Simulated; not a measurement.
# ZrNH3ClOF2: molecular dynamics (part 1 of 3)

System: ZrNH3ClOF2, multiplicity 2.
Method: UHF/def2-SVP.

It belongs to a series of runs on one base structure; here: dynamics from the highest image of the converged band.

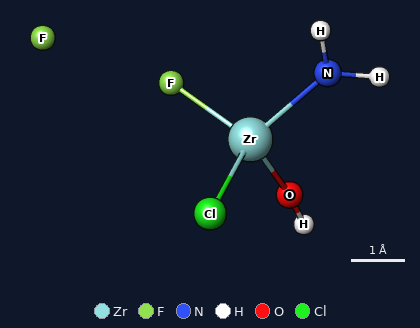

The structure as given in the input (ball-and-stick view, seen at a tilt). Sticks mark near contacts.

### The input
```yaml
crystal:
  periodic: [false, false, false]
  atoms:
    - { symbol: Zr, position_ang: [0.028461, -0.09319, -0.059887] }
    - { symbol: F, position_ang: [0.190008, -0.089608, 1.852591] }
    - { symbol: "N", position_ang: [1.888312, 0.051599, -0.844328] }
    - { symbol: H, position_ang: [2.6967, -0.46245, -0.534604] }
    - { symbol: H, position_ang: [2.16285, 0.63956, -1.61309] }
    - { symbol: O, position_ang: [-0.97475, 1.384203, -0.72814] }
    - { symbol: H, position_ang: [-1.546926, 2.080915, -0.997332] }
    - { symbol: Cl, position_ang: [-0.996399, -2.183976, -0.684121] }
    - { symbol: F, position_ang: [-0.291354, -0.235853, 4.50801] }
magnetization:
  spin_polarized: true
  initial_magnetization: 1
basis:
  gaussian: { orbitals: def2-SVP }
hamiltonian:
  xc: hf
md:
  timestep: 0.5
  n_steps: 200
  ensemble: nve
  temperature: 100.0
  initial_velocities: maxwell_boltzmann
  seed: 11499
```

Machine: 4 threads of AMD EPYC (Zen 5), 16 GiB of memory available, shared host.

Launched with:
```bash
dft run input.yaml --threads 4 --pin off --max-ram 5120MiB --backend cpu --events-out ev --progress --plain --runs-dir out
```

### The program's output
```
Engine: dft, x86_64-unknown-linux-gnu
Functional definition: HF
  exchange = exact_x
  correlation = 0
1260 factors; integrals over basis functions are off by at most 2.9e-4 eV
mean field evaluation 1: about -22726.6878 eV, gradient 4.7e1 eV
mean field evaluation 2: about -22726.6909 eV, gradient 4.7e1 eV
mean field evaluation 4: about -22728.9795 eV, gradient 4.4e1 eV
mean field evaluation 8: about -22735.6999 eV, gradient 9.1e-1 eV
mean field evaluation 16: about -22742.3053 eV, gradient 1.4e0 eV
mean field evaluation 32: about -22742.2475 eV, gradient 6.1e0 eV
mean field evaluation 64: about -22742.3008 eV, gradient 1.9e-1 eV
mean field evaluation 96: about -22742.3370 eV, gradient 7.8e-2 eV
mean field evaluation 128: about -22735.6912 eV, gradient 1.1e0 eV
mean field -22742.37232268 eV, -835.7667675247 hartree, gradient 5.2e-6 eV, S^2 0.752455; 2 other end points of the search recorded, 0 dependent functions left out
the calculation of the forces begins
reference -22742.37232268 eV, -835.7667675247 hartree; 33, 32 occupied and 87, 88 virtual orbitals, 1260 factors
md step     0: t =     0.00 fs  T =   100.0 K  F+E_penalty+E_count = -22742.37232268 eV  E_kin = 0.090482 eV  conserved = -22742.28184068 eV  (251 SCF iters)
these checks for a lower state are left out or cut short: starts, cluster_reference, orbital_swaps, neighbouring_geometries, increment
1260 factors; integrals over basis functions are off by at most 2.9e-4 eV
mean field -22742.37106748 eV, -835.7667213971 hartree, gradient 7.6e-8 eV, S^2 0.752456; 0 other end points of the search recorded, 0 dependent functions left out
the calculation of the forces begins
reference -22742.37106748 eV, -835.7667213971 hartree; 33, 32 occupied and 87, 88 virtual orbitals, 1260 factors
md step     1: t =     0.50 fs  T =    98.7 K  F+E_penalty+E_count = -22742.37106748 eV  E_kin = 0.089266 eV  conserved = -22742.28180183 eV  (90 SCF iters)
[... from here on the SCF iterations and repeated set-up lines of each step are left out, up to the last step ...]
md step     2: t =     1.00 fs  T =    95.1 K  F+E_penalty+E_count = -22742.36778864 eV  E_kin = 0.086080 eV  conserved = -22742.28170867 eV  (90 SCF iters)
md step     3: t =     1.50 fs  T =    91.0 K  F+E_penalty+E_count = -22742.36391403 eV  E_kin = 0.082304 eV  conserved = -22742.28161052 eV  (90 SCF iters)
md step     4: t =     2.00 fs  T =    87.7 K  F+E_penalty+E_count = -22742.36094952 eV  E_kin = 0.079389 eV  conserved = -22742.28156031 eV  (89 SCF iters)
md step     5: t =     2.50 fs  T =    86.3 K  F+E_penalty+E_count = -22742.35967047 eV  E_kin = 0.078088 eV  conserved = -22742.28158280 eV  (89 SCF iters)
md step     6: t =     3.00 fs  T =    86.3 K  F+E_penalty+E_count = -22742.35974266 eV  E_kin = 0.078083 eV  conserved = -22742.28165999 eV  (89 SCF iters)
md step     7: t =     3.50 fs  T =    86.5 K  F+E_penalty+E_count = -22742.35999255 eV  E_kin = 0.078249 eV  conserved = -22742.28174403 eV  (89 SCF iters)
md step     8: t =     4.00 fs  T =    85.5 K  F+E_penalty+E_count = -22742.35913472 eV  E_kin = 0.077347 eV  conserved = -22742.28178729 eV  (89 SCF iters)
md step     9: t =     4.50 fs  T =    82.6 K  F+E_penalty+E_count = -22742.35650403 eV  E_kin = 0.074736 eV  conserved = -22742.28176822 eV  (89 SCF iters)
md step    10: t =     5.00 fs  T =    78.1 K  F+E_penalty+E_count = -22742.35239402 eV  E_kin = 0.070695 eV  conserved = -22742.28169917 eV  (89 SCF iters)
md step    11: t =     5.50 fs  T =    73.2 K  F+E_penalty+E_count = -22742.34787288 eV  E_kin = 0.066257 eV  conserved = -22742.28161615 eV  (89 SCF iters)
md step    12: t =     6.00 fs  T =    69.3 K  F+E_penalty+E_count = -22742.34422718 eV  E_kin = 0.062668 eV  conserved = -22742.28155960 eV  (91 SCF iters)
md step    13: t =     6.50 fs  T =    67.2 K  F+E_penalty+E_count = -22742.34233197 eV  E_kin = 0.060776 eV  conserved = -22742.28155566 eV  (91 SCF iters)
md step    14: t =     7.00 fs  T =    67.0 K  F+E_penalty+E_count = -22742.34224272 eV  E_kin = 0.060638 eV  conserved = -22742.28160499 eV  (91 SCF iters)
md step    15: t =     7.50 fs  T =    68.0 K  F+E_penalty+E_count = -22742.34318555 eV  E_kin = 0.061502 eV  conserved = -22742.28168322 eV  (89 SCF iters)
md step    16: t =     8.00 fs  T =    68.7 K  F+E_penalty+E_count = -22742.34393855 eV  E_kin = 0.062186 eV  conserved = -22742.28175280 eV  (89 SCF iters)
md step    17: t =     8.50 fs  T =    68.1 K  F+E_penalty+E_count = -22742.34341721 eV  E_kin = 0.061636 eV  conserved = -22742.28178115 eV  (89 SCF iters)
md step    18: t =     9.00 fs  T =    65.7 K  F+E_penalty+E_count = -22742.34118071 eV  E_kin = 0.059424 eV  conserved = -22742.28175641 eV  (89 SCF iters)
md step    19: t =     9.50 fs  T =    61.8 K  F+E_penalty+E_count = -22742.33761487 eV  E_kin = 0.055922 eV  conserved = -22742.28169290 eV  (89 SCF iters)
md step    20: t =    10.00 fs  T =    57.6 K  F+E_penalty+E_count = -22742.33370808 eV  E_kin = 0.052084 eV  conserved = -22742.28162368 eV  (90 SCF iters)
md step    21: t =    10.50 fs  T =    54.1 K  F+E_penalty+E_count = -22742.33053810 eV  E_kin = 0.048954 eV  conserved = -22742.28158366 eV  (67 SCF iters)
md step    22: t =    11.00 fs  T =    52.1 K  F+E_penalty+E_count = -22742.32873212 eV  E_kin = 0.047141 eV  conserved = -22742.28159156 eV  (67 SCF iters)
md step    23: t =    11.50 fs  T =    51.4 K  F+E_penalty+E_count = -22742.32817865 eV  E_kin = 0.046539 eV  conserved = -22742.28164011 eV  (68 SCF iters)
md step    24: t =    12.00 fs  T =    51.3 K  F+E_penalty+E_count = -22742.32813843 eV  E_kin = 0.046438 eV  conserved = -22742.28170077 eV  (67 SCF iters)
md step    25: t =    12.50 fs  T =    50.8 K  F+E_penalty+E_count = -22742.32768183 eV  E_kin = 0.045942 eV  conserved = -22742.28174017 eV  (68 SCF iters)
md step    26: t =    13.00 fs  T =    49.1 K  F+E_penalty+E_count = -22742.32620134 eV  E_kin = 0.044463 eV  conserved = -22742.28173822 eV  (67 SCF iters)
md step    27: t =    13.50 fs  T =    46.4 K  F+E_penalty+E_count = -22742.32372385 eV  E_kin = 0.042027 eV  conserved = -22742.28169703 eV  (68 SCF iters)
md step    28: t =    14.00 fs  T =    43.4 K  F+E_penalty+E_count = -22742.32088269 eV  E_kin = 0.039245 eV  conserved = -22742.28163742 eV  (67 SCF iters)
md step    29: t =    14.50 fs  T =    40.9 K  F+E_penalty+E_count = -22742.31859910 eV  E_kin = 0.037012 eV  conserved = -22742.28158702 eV  (68 SCF iters)
md step    30: t =    15.00 fs  T =    39.9 K  F+E_penalty+E_count = -22742.31765491 eV  E_kin = 0.036088 eV  conserved = -22742.28156700 eV  (68 SCF iters)
md step    31: t =    15.50 fs  T =    40.6 K  F+E_penalty+E_count = -22742.31836206 eV  E_kin = 0.036778 eV  conserved = -22742.28158369 eV  (59 SCF iters)
md step    32: t =    16.00 fs  T =    42.9 K  F+E_penalty+E_count = -22742.32046090 eV  E_kin = 0.038833 eV  conserved = -22742.28162800 eV  (59 SCF iters)
md step    33: t =    16.50 fs  T =    46.0 K  F+E_penalty+E_count = -22742.32325923 eV  E_kin = 0.041578 eV  conserved = -22742.28168133 eV  (61 SCF iters)
md step    34: t =    17.00 fs  T =    48.8 K  F+E_penalty+E_count = -22742.32592317 eV  E_kin = 0.044200 eV  conserved = -22742.28172336 eV  (59 SCF iters)
md step    35: t =    17.50 fs  T =    50.9 K  F+E_penalty+E_count = -22742.32779827 eV  E_kin = 0.046060 eV  conserved = -22742.28173833 eV  (61 SCF iters)
md step    36: t =    18.00 fs  T =    51.9 K  F+E_penalty+E_count = -22742.32865700 eV  E_kin = 0.046937 eV  conserved = -22742.28172009 eV  (59 SCF iters)
md step    37: t =    18.50 fs  T =    52.1 K  F+E_penalty+E_count = -22742.32878964 eV  E_kin = 0.047113 eV  conserved = -22742.28167651 eV  (59 SCF iters)
md step    38: t =    19.00 fs  T =    52.2 K  F+E_penalty+E_count = -22742.32887388 eV  E_kin = 0.047244 eV  conserved = -22742.28162956 eV  (59 SCF iters)
md step    39: t =    19.50 fs  T =    53.1 K  F+E_penalty+E_count = -22742.32963204 eV  E_kin = 0.048026 eV  conserved = -22742.28160605 eV  (59 SCF iters)
md step    40: t =    20.00 fs  T =    55.0 K  F+E_penalty+E_count = -22742.33142205 eV  E_kin = 0.049800 eV  conserved = -22742.28162171 eV  (59 SCF iters)
md step    41: t =    20.50 fs  T =    57.8 K  F+E_penalty+E_count = -22742.33399956 eV  E_kin = 0.052329 eV  conserved = -22742.28167035 eV  (59 SCF iters)
md step    42: t =    21.00 fs  T =    60.7 K  F+E_penalty+E_count = -22742.33661157 eV  E_kin = 0.054884 eV  conserved = -22742.28172729 eV  (59 SCF iters)
md step    43: t =    21.50 fs  T =    62.6 K  F+E_penalty+E_count = -22742.33837224 eV  E_kin = 0.056608 eV  conserved = -22742.28176408 eV  (59 SCF iters)
md step    44: t =    22.00 fs  T =    62.9 K  F+E_penalty+E_count = -22742.33870158 eV  E_kin = 0.056938 eV  conserved = -22742.28176340 eV  (61 SCF iters)
md step    45: t =    22.50 fs  T =    61.8 K  F+E_penalty+E_count = -22742.33759999 eV  E_kin = 0.055874 eV  conserved = -22742.28172552 eV  (59 SCF iters)
md step    46: t =    23.00 fs  T =    59.7 K  F+E_penalty+E_count = -22742.33565128 eV  E_kin = 0.053985 eV  conserved = -22742.28166607 eV  (59 SCF iters)
md step    47: t =    23.50 fs  T =    57.7 K  F+E_penalty+E_count = -22742.33378198 eV  E_kin = 0.052173 eV  conserved = -22742.28160900 eV  (59 SCF iters)
md step    48: t =    24.00 fs  T =    56.7 K  F+E_penalty+E_count = -22742.33288426 eV  E_kin = 0.051306 eV  conserved = -22742.28157814 eV  (60 SCF iters)
md step    49: t =    24.50 fs  T =    57.3 K  F+E_penalty+E_count = -22742.33343939 eV  E_kin = 0.051851 eV  conserved = -22742.28158853 eV  (59 SCF iters)
md step    50: t =    25.00 fs  T =    59.3 K  F+E_penalty+E_count = -22742.33528296 eV  E_kin = 0.053644 eV  conserved = -22742.28163872 eV  (60 SCF iters)
md step    51: t =    25.50 fs  T =    61.8 K  F+E_penalty+E_count = -22742.33763315 eV  E_kin = 0.055926 eV  conserved = -22742.28170764 eV  (59 SCF iters)
md step    52: t =    26.00 fs  T =    63.7 K  F+E_penalty+E_count = -22742.33942412 eV  E_kin = 0.057663 eV  conserved = -22742.28176107 eV  (60 SCF iters)
md step    53: t =    26.50 fs  T =    64.2 K  F+E_penalty+E_count = -22742.33983667 eV  E_kin = 0.058068 eV  conserved = -22742.28176840 eV  (59 SCF iters)
md step    54: t =    27.00 fs  T =    63.0 K  F+E_penalty+E_count = -22742.33876483 eV  E_kin = 0.057043 eV  conserved = -22742.28172203 eV  (60 SCF iters)
md step    55: t =    27.50 fs  T =    61.1 K  F+E_penalty+E_count = -22742.33692617 eV  E_kin = 0.055281 eV  conserved = -22742.28164555 eV  (61 SCF iters)
md step    56: t =    28.00 fs  T =    59.6 K  F+E_penalty+E_count = -22742.33549544 eV  E_kin = 0.053913 eV  conserved = -22742.28158278 eV  (60 SCF iters)
md step    57: t =    28.50 fs  T =    59.5 K  F+E_penalty+E_count = -22742.33543403 eV  E_kin = 0.053862 eV  conserved = -22742.28157201 eV  (61 SCF iters)
md step    58: t =    29.00 fs  T =    61.1 K  F+E_penalty+E_count = -22742.33690572 eV  E_kin = 0.055283 eV  conserved = -22742.28162242 eV  (60 SCF iters)
md step    59: t =    29.50 fs  T =    63.5 K  F+E_penalty+E_count = -22742.33913539 eV  E_kin = 0.057427 eV  conserved = -22742.28170851 eV  (61 SCF iters)
md step    60: t =    30.00 fs  T =    65.2 K  F+E_penalty+E_count = -22742.34079754 eV  E_kin = 0.059012 eV  conserved = -22742.28178522 eV  (60 SCF iters)
md step    61: t =    30.50 fs  T =    65.1 K  F+E_penalty+E_count = -22742.34070913 eV  E_kin = 0.058897 eV  conserved = -22742.28181248 eV  (61 SCF iters)
md step    62: t =    31.00 fs  T =    62.6 K  F+E_penalty+E_count = -22742.33845034 eV  E_kin = 0.056675 eV  conserved = -22742.28177518 eV  (60 SCF iters)
md step    63: t =    31.50 fs  T =    58.5 K  F+E_penalty+E_count = -22742.33460096 eV  E_kin = 0.052911 eV  conserved = -22742.28169006 eV  (61 SCF iters)
md step    64: t =    32.00 fs  T =    54.0 K  F+E_penalty+E_count = -22742.33048120 eV  E_kin = 0.048883 eV  conserved = -22742.28159786 eV  (60 SCF iters)
md step    65: t =    32.50 fs  T =    50.8 K  F+E_penalty+E_count = -22742.32751882 eV  E_kin = 0.045975 eV  conserved = -22742.28154389 eV  (60 SCF iters)
md step    66: t =    33.00 fs  T =    49.7 K  F+E_penalty+E_count = -22742.32654765 eV  E_kin = 0.044993 eV  conserved = -22742.28155498 eV  (60 SCF iters)
md step    67: t =    33.50 fs  T =    50.6 K  F+E_penalty+E_count = -22742.32739529 eV  E_kin = 0.045771 eV  conserved = -22742.28162447 eV  (60 SCF iters)
md step    68: t =    34.00 fs  T =    52.2 K  F+E_penalty+E_count = -22742.32898930 eV  E_kin = 0.047275 eV  conserved = -22742.28171472 eV  (60 SCF iters)
md step    69: t =    34.50 fs  T =    53.2 K  F+E_penalty+E_count = -22742.32994141 eV  E_kin = 0.048165 eV  conserved = -22742.28177654 eV  (216 SCF iters)
md step    70: t =    35.00 fs  T =    52.5 K  F+E_penalty+E_count = -22742.32930855 eV  E_kin = 0.047533 eV  conserved = -22742.28177510 eV  (61 SCF iters)
md step    71: t =    35.50 fs  T =    50.2 K  F+E_penalty+E_count = -22742.32712976 eV  E_kin = 0.045421 eV  conserved = -22742.28170860 eV  (61 SCF iters)
md step    72: t =    36.00 fs  T =    47.3 K  F+E_penalty+E_count = -22742.32444896 eV  E_kin = 0.042838 eV  conserved = -22742.28161053 eV  (60 SCF iters)
md step    73: t =    36.50 fs  T =    45.6 K  F+E_penalty+E_count = -22742.32279160 eV  E_kin = 0.041258 eV  conserved = -22742.28153345 eV  (61 SCF iters)
md step    74: t =    37.00 fs  T =    46.2 K  F+E_penalty+E_count = -22742.32335067 eV  E_kin = 0.041830 eV  conserved = -22742.28152087 eV  (60 SCF iters)
md step    75: t =    37.50 fs  T =    49.4 K  F+E_penalty+E_count = -22742.32631761 eV  E_kin = 0.044736 eV  conserved = -22742.28158194 eV  (60 SCF iters)
md step    76: t =    38.00 fs  T =    54.2 K  F+E_penalty+E_count = -22742.33074380 eV  E_kin = 0.049059 eV  conserved = -22742.28168497 eV  (61 SCF iters)
md step    77: t =    38.50 fs  T =    58.9 K  F+E_penalty+E_count = -22742.33502787 eV  E_kin = 0.053253 eV  conserved = -22742.28177532 eV  (61 SCF iters)
md step    78: t =    39.00 fs  T =    61.8 K  F+E_penalty+E_count = -22742.33775533 eV  E_kin = 0.055949 eV  conserved = -22742.28180683 eV  (90 SCF iters)
md step    79: t =    39.50 fs  T =    62.6 K  F+E_penalty+E_count = -22742.33841184 eV  E_kin = 0.056645 eV  conserved = -22742.28176722 eV  (90 SCF iters)
md step    80: t =    40.00 fs  T =    61.8 K  F+E_penalty+E_count = -22742.33757901 eV  E_kin = 0.055896 eV  conserved = -22742.28168307 eV  (61 SCF iters)
md step    81: t =    40.50 fs  T =    60.7 K  F+E_penalty+E_count = -22742.33653347 eV  E_kin = 0.054931 eV  conserved = -22742.28160271 eV  (59 SCF iters)
md step    82: t =    41.00 fs  T =    60.7 K  F+E_penalty+E_count = -22742.33650787 eV  E_kin = 0.054940 eV  conserved = -22742.28156818 eV  (60 SCF iters)
md step    83: t =    41.50 fs  T =    62.4 K  F+E_penalty+E_count = -22742.33804159 eV  E_kin = 0.056448 eV  conserved = -22742.28159346 eV  (60 SCF iters)
md step    84: t =    42.00 fs  T =    65.3 K  F+E_penalty+E_count = -22742.34075758 eV  E_kin = 0.059097 eV  conserved = -22742.28166060 eV  (60 SCF iters)
md step    85: t =    42.50 fs  T =    68.4 K  F+E_penalty+E_count = -22742.34363105 eV  E_kin = 0.061898 eV  conserved = -22742.28173307 eV  (60 SCF iters)
md step    86: t =    43.00 fs  T =    70.5 K  F+E_penalty+E_count = -22742.34555184 eV  E_kin = 0.063776 eV  conserved = -22742.28177546 eV  (51 SCF iters)
md step    87: t =    43.50 fs  T =    70.9 K  F+E_penalty+E_count = -22742.34587653 eV  E_kin = 0.064108 eV  conserved = -22742.28176867 eV  (51 SCF iters)
md step    88: t =    44.00 fs  T =    69.6 K  F+E_penalty+E_count = -22742.34472782 eV  E_kin = 0.063011 eV  conserved = -22742.28171633 eV  (59 SCF iters)
md step    89: t =    44.50 fs  T =    67.7 K  F+E_penalty+E_count = -22742.34293499 eV  E_kin = 0.061292 eV  conserved = -22742.28164275 eV  (60 SCF iters)
md step    90: t =    45.00 fs  T =    66.4 K  F+E_penalty+E_count = -22742.34164854 eV  E_kin = 0.060065 eV  conserved = -22742.28158333 eV  (59 SCF iters)
```

The run behind this (9 atoms in its input) took 3.4 min of wall time on 4 threads of AMD EPYC 9R45 (Zen 5). The machine was shared, and the program was a development build.
